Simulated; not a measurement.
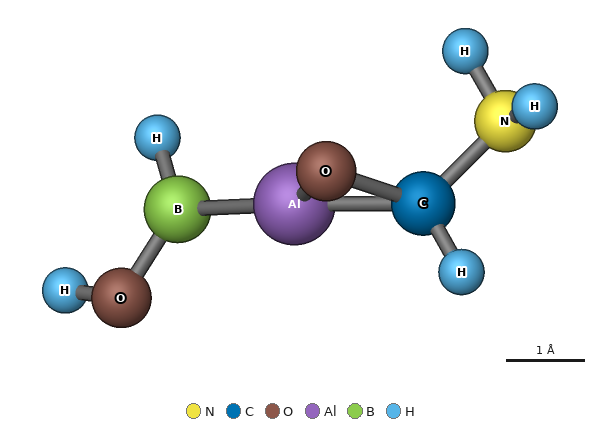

*The starting structure (ball-and-stick view, seen at a tilt). Sticks mark near contacts.*

**Molecular dynamics of CH5AlBNO2 (part 1 of 4)**

CH5AlBNO2, computed with UKS B3LYP-D4/STO-3G.

It belongs to a series of runs on one base structure; here: dynamics from the start.

## Output
```
Engine: dft, x86_64-unknown-linux-gnu
Functional definition: B3LYP
  parameter a0 = 0.2
  parameter ax = 0.72
  parameter ac = 0.81
  exchange = (1 - a0 - ax)*slater_x + ax*b88_x + a0*exact_x
  correlation = (1 - ac)*vwn_rpa_c + ac*lyp_c
569 factors; integrals over basis functions are off by at most 4.1e-5 eV
mean field evaluation 1: about -13794.0708 eV, gradient 2.3e1 eV
mean field evaluation 2: about -13742.6005 eV, gradient 1.0e2 eV
mean field evaluation 4: about -13797.9404 eV, gradient 5.1e0 eV
mean field evaluation 8: about -13798.0506 eV, gradient 8.8e-2 eV
mean field -13798.05069067 eV, -507.0690102274 hartree, gradient 2.5e-5 eV, S^2 0.000000; 0 other end points of the search recorded, 0 dependent functions left out
the calculation of the forces begins
reference -13798.05090157 eV, -507.0690179778 hartree; 26, 26 occupied and 13, 13 virtual orbitals, 569 factors
md step     0: t =     0.00 fs  T =   700.0 K  F+E_penalty+E_count = -13798.36860190 eV  E_kin = 0.814338 eV  conserved = -13797.55426390 eV  (27 SCF iters)
these checks for a lower state are left out or cut short: starts, cluster_reference, orbital_swaps, neighbouring_geometries, increment
569 factors; integrals over basis functions are off by at most 4.1e-5 eV
mean field evaluation 16: about -13798.0451 eV, gradient 1.2e0 eV
mean field -13798.01122563 eV, -507.0675599140 hartree, gradient 1.2e-5 eV, S^2 0.000000; 0 other end points of the search recorded, 0 dependent functions left out
the calculation of the forces begins
reference -13798.01143701 eV, -507.0675676821 hartree; 26, 26 occupied and 13, 13 virtual orbitals, 569 factors
md step     1: t =     1.00 fs  T =   667.3 K  F+E_penalty+E_count = -13798.32911568 eV  E_kin = 0.776331 eV  conserved = -13797.55278456 eV  (30 SCF iters, 5 dispersion substeps)
[... from here on the SCF iterations and repeated set-up lines of each step are left out, up to the last step ...]
md step     2: t =     2.00 fs  T =   584.5 K  F+E_penalty+E_count = -13798.23037403 eV  E_kin = 0.680021 eV  conserved = -13797.55035283 eV  (29 SCF iters, 5 dispersion substeps)
md step     3: t =     3.00 fs  T =   481.5 K  F+E_penalty+E_count = -13798.10853881 eV  E_kin = 0.560152 eV  conserved = -13797.54838713 eV  (30 SCF iters, 5 dispersion substeps)
md step     4: t =     4.00 fs  T =   384.8 K  F+E_penalty+E_count = -13797.99467393 eV  E_kin = 0.447657 eV  conserved = -13797.54701644 eV  (30 SCF iters, 5 dispersion substeps)
md step     5: t =     5.00 fs  T =   313.7 K  F+E_penalty+E_count = -13797.91097300 eV  E_kin = 0.364912 eV  conserved = -13797.54606060 eV  (30 SCF iters, 5 dispersion substeps)
md step     6: t =     6.00 fs  T =   280.6 K  F+E_penalty+E_count = -13797.87230733 eV  E_kin = 0.326410 eV  conserved = -13797.54589717 eV  (30 SCF iters, 5 dispersion substeps)
md step     7: t =     7.00 fs  T =   287.2 K  F+E_penalty+E_count = -13797.88091695 eV  E_kin = 0.334056 eV  conserved = -13797.54686095 eV  (30 SCF iters, 5 dispersion substeps)
md step     8: t =     8.00 fs  T =   320.8 K  F+E_penalty+E_count = -13797.92173929 eV  E_kin = 0.373160 eV  conserved = -13797.54857922 eV  (30 SCF iters, 5 dispersion substeps)
md step     9: t =     9.00 fs  T =   359.4 K  F+E_penalty+E_count = -13797.96818654 eV  E_kin = 0.418087 eV  conserved = -13797.55009931 eV  (30 SCF iters, 5 dispersion substeps)
md step    10: t =    10.00 fs  T =   383.4 K  F+E_penalty+E_count = -13797.99663574 eV  E_kin = 0.446012 eV  conserved = -13797.55062409 eV  (31 SCF iters, 5 dispersion substeps)
md step    11: t =    11.00 fs  T =   385.4 K  F+E_penalty+E_count = -13797.99852556 eV  E_kin = 0.448360 eV  conserved = -13797.55016520 eV  (31 SCF iters, 5 dispersion substeps)
md step    12: t =    12.00 fs  T =   370.5 K  F+E_penalty+E_count = -13797.98042013 eV  E_kin = 0.431038 eV  conserved = -13797.54938209 eV  (31 SCF iters, 5 dispersion substeps)
md step    13: t =    13.00 fs  T =   348.7 K  F+E_penalty+E_count = -13797.95443620 eV  E_kin = 0.405643 eV  conserved = -13797.54879330 eV  (30 SCF iters, 5 dispersion substeps)
md step    14: t =    14.00 fs  T =   328.3 K  F+E_penalty+E_count = -13797.93033612 eV  E_kin = 0.381907 eV  conserved = -13797.54842935 eV  (31 SCF iters, 5 dispersion substeps)
md step    15: t =    15.00 fs  T =   314.8 K  F+E_penalty+E_count = -13797.91439766 eV  E_kin = 0.366174 eV  conserved = -13797.54822380 eV  (30 SCF iters, 5 dispersion substeps)
md step    16: t =    16.00 fs  T =   311.0 K  F+E_penalty+E_count = -13797.91006799 eV  E_kin = 0.361832 eV  conserved = -13797.54823596 eV  (30 SCF iters, 5 dispersion substeps)
md step    17: t =    17.00 fs  T =   316.9 K  F+E_penalty+E_count = -13797.91714500 eV  E_kin = 0.368685 eV  conserved = -13797.54846029 eV  (29 SCF iters, 5 dispersion substeps)
md step    18: t =    18.00 fs  T =   329.4 K  F+E_penalty+E_count = -13797.93190163 eV  E_kin = 0.383165 eV  conserved = -13797.54873615 eV  (30 SCF iters, 5 dispersion substeps)
md step    19: t =    19.00 fs  T =   344.5 K  F+E_penalty+E_count = -13797.94963088 eV  E_kin = 0.400765 eV  conserved = -13797.54886572 eV  (30 SCF iters, 5 dispersion substeps)
md step    20: t =    20.00 fs  T =   360.4 K  F+E_penalty+E_count = -13797.96804525 eV  E_kin = 0.419302 eV  conserved = -13797.54874288 eV  (30 SCF iters, 5 dispersion substeps)
md step    21: t =    21.00 fs  T =   378.5 K  F+E_penalty+E_count = -13797.98894118 eV  E_kin = 0.440355 eV  conserved = -13797.54858587 eV  (30 SCF iters, 5 dispersion substeps)
md step    22: t =    22.00 fs  T =   400.3 K  F+E_penalty+E_count = -13798.01459668 eV  E_kin = 0.465690 eV  conserved = -13797.54890707 eV  (30 SCF iters, 5 dispersion substeps)
md step    23: t =    23.00 fs  T =   421.6 K  F+E_penalty+E_count = -13798.04027453 eV  E_kin = 0.490518 eV  conserved = -13797.54975677 eV  (30 SCF iters, 5 dispersion substeps)
md step    24: t =    24.00 fs  T =   432.6 K  F+E_penalty+E_count = -13798.05366374 eV  E_kin = 0.503230 eV  conserved = -13797.55043366 eV  (30 SCF iters, 5 dispersion substeps)
md step    25: t =    25.00 fs  T =   425.1 K  F+E_penalty+E_count = -13798.04489670 eV  E_kin = 0.494506 eV  conserved = -13797.55039105 eV  (30 SCF iters, 5 dispersion substeps)
md step    26: t =    26.00 fs  T =   399.6 K  F+E_penalty+E_count = -13798.01468482 eV  E_kin = 0.464890 eV  conserved = -13797.54979509 eV  (30 SCF iters, 5 dispersion substeps)
md step    27: t =    27.00 fs  T =   363.6 K  F+E_penalty+E_count = -13797.97217661 eV  E_kin = 0.423040 eV  conserved = -13797.54913653 eV  (30 SCF iters, 5 dispersion substeps)
md step    28: t =    28.00 fs  T =   325.8 K  F+E_penalty+E_count = -13797.92764869 eV  E_kin = 0.378970 eV  conserved = -13797.54867910 eV  (30 SCF iters, 5 dispersion substeps)
md step    29: t =    29.00 fs  T =   292.5 K  F+E_penalty+E_count = -13797.88852963 eV  E_kin = 0.340308 eV  conserved = -13797.54822141 eV  (29 SCF iters, 5 dispersion substeps)
md step    30: t =    30.00 fs  T =   270.6 K  F+E_penalty+E_count = -13797.86228536 eV  E_kin = 0.314806 eV  conserved = -13797.54747984 eV  (30 SCF iters, 5 dispersion substeps)
md step    31: t =    31.00 fs  T =   269.2 K  F+E_penalty+E_count = -13797.86007030 eV  E_kin = 0.313190 eV  conserved = -13797.54688051 eV  (29 SCF iters, 5 dispersion substeps)
md step    32: t =    32.00 fs  T =   294.7 K  F+E_penalty+E_count = -13797.89015515 eV  E_kin = 0.342787 eV  conserved = -13797.54736780 eV  (30 SCF iters, 5 dispersion substeps)
md step    33: t =    33.00 fs  T =   340.2 K  F+E_penalty+E_count = -13797.94473921 eV  E_kin = 0.395789 eV  conserved = -13797.54895067 eV  (30 SCF iters, 5 dispersion substeps)
md step    34: t =    34.00 fs  T =   386.6 K  F+E_penalty+E_count = -13798.00015319 eV  E_kin = 0.449750 eV  conserved = -13797.55040288 eV  (30 SCF iters, 5 dispersion substeps)
md step    35: t =    35.00 fs  T =   415.7 K  F+E_penalty+E_count = -13798.03439265 eV  E_kin = 0.483640 eV  conserved = -13797.55075305 eV  (29 SCF iters, 5 dispersion substeps)
md step    36: t =    36.00 fs  T =   422.3 K  F+E_penalty+E_count = -13798.04149298 eV  E_kin = 0.491334 eV  conserved = -13797.55015867 eV  (30 SCF iters, 5 dispersion substeps)
md step    37: t =    37.00 fs  T =   412.8 K  F+E_penalty+E_count = -13798.02961728 eV  E_kin = 0.480225 eV  conserved = -13797.54939218 eV  (28 SCF iters, 5 dispersion substeps)
md step    38: t =    38.00 fs  T =   396.1 K  F+E_penalty+E_count = -13798.00973720 eV  E_kin = 0.460772 eV  conserved = -13797.54896532 eV  (30 SCF iters, 5 dispersion substeps)
md step    39: t =    39.00 fs  T =   377.9 K  F+E_penalty+E_count = -13797.98831478 eV  E_kin = 0.439682 eV  conserved = -13797.54863326 eV  (31 SCF iters, 5 dispersion substeps)
md step    40: t =    40.00 fs  T =   363.5 K  F+E_penalty+E_count = -13797.97084832 eV  E_kin = 0.422869 eV  conserved = -13797.54797958 eV  (31 SCF iters, 5 dispersion substeps)
md step    41: t =    41.00 fs  T =   360.4 K  F+E_penalty+E_count = -13797.96688600 eV  E_kin = 0.419269 eV  conserved = -13797.54761672 eV  (31 SCF iters, 5 dispersion substeps)
md step    42: t =    42.00 fs  T =   371.6 K  F+E_penalty+E_count = -13797.98075795 eV  E_kin = 0.432259 eV  conserved = -13797.54849906 eV  (31 SCF iters, 5 dispersion substeps)
md step    43: t =    43.00 fs  T =   386.1 K  F+E_penalty+E_count = -13797.99911965 eV  E_kin = 0.449223 eV  conserved = -13797.54989647 eV  (31 SCF iters, 5 dispersion substeps)
md step    44: t =    44.00 fs  T =   388.2 K  F+E_penalty+E_count = -13798.00184988 eV  E_kin = 0.451629 eV  conserved = -13797.55022079 eV  (30 SCF iters, 5 dispersion substeps)
md step    45: t =    45.00 fs  T =   374.0 K  F+E_penalty+E_count = -13797.98446652 eV  E_kin = 0.435134 eV  conserved = -13797.54933259 eV  (30 SCF iters, 5 dispersion substeps)
md step    46: t =    46.00 fs  T =   354.1 K  F+E_penalty+E_count = -13797.96035842 eV  E_kin = 0.411991 eV  conserved = -13797.54836717 eV  (30 SCF iters, 5 dispersion substeps)
md step    47: t =    47.00 fs  T =   340.5 K  F+E_penalty+E_count = -13797.94422599 eV  E_kin = 0.396085 eV  conserved = -13797.54814112 eV  (31 SCF iters, 5 dispersion substeps)
md step    48: t =    48.00 fs  T =   336.5 K  F+E_penalty+E_count = -13797.93985165 eV  E_kin = 0.391440 eV  conserved = -13797.54841172 eV  (30 SCF iters, 5 dispersion substeps)
md step    49: t =    49.00 fs  T =   339.9 K  F+E_penalty+E_count = -13797.94382151 eV  E_kin = 0.395407 eV  conserved = -13797.54841455 eV  (30 SCF iters, 5 dispersion substeps)
md step    50: t =    50.00 fs  T =   351.2 K  F+E_penalty+E_count = -13797.95661583 eV  E_kin = 0.408529 eV  conserved = -13797.54808703 eV  (30 SCF iters, 5 dispersion substeps)
md step    51: t =    51.00 fs  T =   373.5 K  F+E_penalty+E_count = -13797.98284252 eV  E_kin = 0.434501 eV  conserved = -13797.54834197 eV  (30 SCF iters, 5 dispersion substeps)
md step    52: t =    52.00 fs  T =   402.7 K  F+E_penalty+E_count = -13798.01796519 eV  E_kin = 0.468420 eV  conserved = -13797.54954543 eV  (30 SCF iters, 5 dispersion substeps)
md step    53: t =    53.00 fs  T =   423.8 K  F+E_penalty+E_count = -13798.04366615 eV  E_kin = 0.493073 eV  conserved = -13797.55059283 eV  (29 SCF iters, 5 dispersion substeps)
md step    54: t =    54.00 fs  T =   424.5 K  F+E_penalty+E_count = -13798.04422668 eV  E_kin = 0.493888 eV  conserved = -13797.55033907 eV  (30 SCF iters, 5 dispersion substeps)
md step    55: t =    55.00 fs  T =   407.5 K  F+E_penalty+E_count = -13798.02317883 eV  E_kin = 0.474032 eV  conserved = -13797.54914639 eV  (30 SCF iters, 5 dispersion substeps)
md step    56: t =    56.00 fs  T =   386.9 K  F+E_penalty+E_count = -13797.99833335 eV  E_kin = 0.450136 eV  conserved = -13797.54819778 eV  (29 SCF iters, 5 dispersion substeps)
md step    57: t =    57.00 fs  T =   375.0 K  F+E_penalty+E_count = -13797.98432237 eV  E_kin = 0.436254 eV  conserved = -13797.54806872 eV  (30 SCF iters, 5 dispersion substeps)
md step    58: t =    58.00 fs  T =   373.9 K  F+E_penalty+E_count = -13797.98346731 eV  E_kin = 0.434976 eV  conserved = -13797.54849179 eV  (30 SCF iters, 5 dispersion substeps)
md step    59: t =    59.00 fs  T =   378.5 K  F+E_penalty+E_count = -13797.98937583 eV  E_kin = 0.440367 eV  conserved = -13797.54900922 eV  (30 SCF iters, 5 dispersion substeps)
md step    60: t =    60.00 fs  T =   382.5 K  F+E_penalty+E_count = -13797.99422980 eV  E_kin = 0.444961 eV  conserved = -13797.54926886 eV  (30 SCF iters, 5 dispersion substeps)
md step    61: t =    61.00 fs  T =   382.8 K  F+E_penalty+E_count = -13797.99443075 eV  E_kin = 0.445327 eV  conserved = -13797.54910373 eV  (29 SCF iters, 5 dispersion substeps)
md step    62: t =    62.00 fs  T =   380.6 K  F+E_penalty+E_count = -13797.99193977 eV  E_kin = 0.442806 eV  conserved = -13797.54913358 eV  (30 SCF iters, 5 dispersion substeps)
md step    63: t =    63.00 fs  T =   374.5 K  F+E_penalty+E_count = -13797.98544991 eV  E_kin = 0.435646 eV  conserved = -13797.54980346 eV  (30 SCF iters, 5 dispersion substeps)
md step    64: t =    64.00 fs  T =   357.2 K  F+E_penalty+E_count = -13797.96559667 eV  E_kin = 0.415504 eV  conserved = -13797.55009287 eV  (30 SCF iters, 5 dispersion substeps)
md step    65: t =    65.00 fs  T =   326.2 K  F+E_penalty+E_count = -13797.92880770 eV  E_kin = 0.379448 eV  conserved = -13797.54936004 eV  (30 SCF iters, 5 dispersion substeps)
md step    66: t =    66.00 fs  T =   290.4 K  F+E_penalty+E_count = -13797.88614685 eV  E_kin = 0.337795 eV  conserved = -13797.54835146 eV  (31 SCF iters, 5 dispersion substeps)
md step    67: t =    67.00 fs  T =   262.3 K  F+E_penalty+E_count = -13797.85301215 eV  E_kin = 0.305134 eV  conserved = -13797.54787833 eV  (31 SCF iters, 5 dispersion substeps)
md step    68: t =    68.00 fs  T =   248.1 K  F+E_penalty+E_count = -13797.83676527 eV  E_kin = 0.288672 eV  conserved = -13797.54809317 eV  (30 SCF iters, 5 dispersion substeps)
md step    69: t =    69.00 fs  T =   245.0 K  F+E_penalty+E_count = -13797.83377759 eV  E_kin = 0.285045 eV  conserved = -13797.54873285 eV  (30 SCF iters, 5 dispersion substeps)
md step    70: t =    70.00 fs  T =   245.2 K  F+E_penalty+E_count = -13797.83421367 eV  E_kin = 0.285211 eV  conserved = -13797.54900230 eV  (30 SCF iters, 5 dispersion substeps)
md step    71: t =    71.00 fs  T =   246.6 K  F+E_penalty+E_count = -13797.83495133 eV  E_kin = 0.286911 eV  conserved = -13797.54804046 eV  (30 SCF iters, 5 dispersion substeps)
md step    72: t =    72.00 fs  T =   261.0 K  F+E_penalty+E_count = -13797.85059721 eV  E_kin = 0.303663 eV  conserved = -13797.54693408 eV  (30 SCF iters, 5 dispersion substeps)
md step    73: t =    73.00 fs  T =   299.9 K  F+E_penalty+E_count = -13797.89658279 eV  E_kin = 0.348829 eV  conserved = -13797.54775391 eV  (30 SCF iters, 5 dispersion substeps)
md step    74: t =    74.00 fs  T =   353.6 K  F+E_penalty+E_count = -13797.96107943 eV  E_kin = 0.411311 eV  conserved = -13797.54976853 eV  (31 SCF iters, 5 dispersion substeps)
md step    75: t =    75.00 fs  T =   398.7 K  F+E_penalty+E_count = -13798.01471841 eV  E_kin = 0.463854 eV  conserved = -13797.55086456 eV  (30 SCF iters, 5 dispersion substeps)
md step    76: t =    76.00 fs  T =   421.3 K  F+E_penalty+E_count = -13798.04072217 eV  E_kin = 0.490117 eV  conserved = -13797.55060484 eV  (29 SCF iters, 5 dispersion substeps)
md step    77: t =    77.00 fs  T =   423.9 K  F+E_penalty+E_count = -13798.04293137 eV  E_kin = 0.493101 eV  conserved = -13797.54983007 eV  (30 SCF iters, 5 dispersion substeps)
md step    78: t =    78.00 fs  T =   415.6 K  F+E_penalty+E_count = -13798.03312594 eV  E_kin = 0.483481 eV  conserved = -13797.54964473 eV  (30 SCF iters, 5 dispersion substeps)
md step    79: t =    79.00 fs  T =   398.7 K  F+E_penalty+E_count = -13798.01411356 eV  E_kin = 0.463807 eV  conserved = -13797.55030648 eV  (30 SCF iters, 5 dispersion substeps)
md step    80: t =    80.00 fs  T =   366.4 K  F+E_penalty+E_count = -13797.97672300 eV  E_kin = 0.426292 eV  conserved = -13797.55043060 eV  (30 SCF iters, 5 dispersion substeps)
md step    81: t =    81.00 fs  T =   319.5 K  F+E_penalty+E_count = -13797.92037334 eV  E_kin = 0.371721 eV  conserved = -13797.54865243 eV  (29 SCF iters, 5 dispersion substeps)
md step    82: t =    82.00 fs  T =   280.3 K  F+E_penalty+E_count = -13797.87223230 eV  E_kin = 0.326137 eV  conserved = -13797.54609494 eV  (29 SCF iters, 5 dispersion substeps)
md step    83: t =    83.00 fs  T =   278.7 K  F+E_penalty+E_count = -13797.86990216 eV  E_kin = 0.324260 eV  conserved = -13797.54564238 eV  (29 SCF iters, 5 dispersion substeps)
md step    84: t =    84.00 fs  T =   320.3 K  F+E_penalty+E_count = -13797.92029284 eV  E_kin = 0.372561 eV  conserved = -13797.54773221 eV  (31 SCF iters, 5 dispersion substeps)
md step    85: t =    85.00 fs  T =   381.1 K  F+E_penalty+E_count = -13797.99308173 eV  E_kin = 0.443325 eV  conserved = -13797.54975691 eV  (30 SCF iters, 5 dispersion substeps)
md step    86: t =    86.00 fs  T =   435.7 K  F+E_penalty+E_count = -13798.05711342 eV  E_kin = 0.506905 eV  conserved = -13797.55020862 eV  (31 SCF iters, 5 dispersion substeps)
md step    87: t =    87.00 fs  T =   475.7 K  F+E_penalty+E_count = -13798.10344283 eV  E_kin = 0.553418 eV  conserved = -13797.55002475 eV  (30 SCF iters, 5 dispersion substeps)
md step    88: t =    88.00 fs  T =   501.1 K  F+E_penalty+E_count = -13798.13330468 eV  E_kin = 0.582970 eV  conserved = -13797.55033467 eV  (30 SCF iters, 5 dispersion substeps)
md step    89: t =    89.00 fs  T =   507.8 K  F+E_penalty+E_count = -13798.14165638 eV  E_kin = 0.590738 eV  conserved = -13797.55091800 eV  (30 SCF iters, 5 dispersion substeps)
```

Run time: the B3LYP-D4/STO-3G dynamics run behind this (11 atoms in its input) needed 8.5 min of wall time on one thread (processor not recorded). Command: `dft run input.yaml --threads 1 --pin off --max-ram 2048MiB --backend cpu --events-out ev --progress --plain --runs-dir out`. The program was a development build.
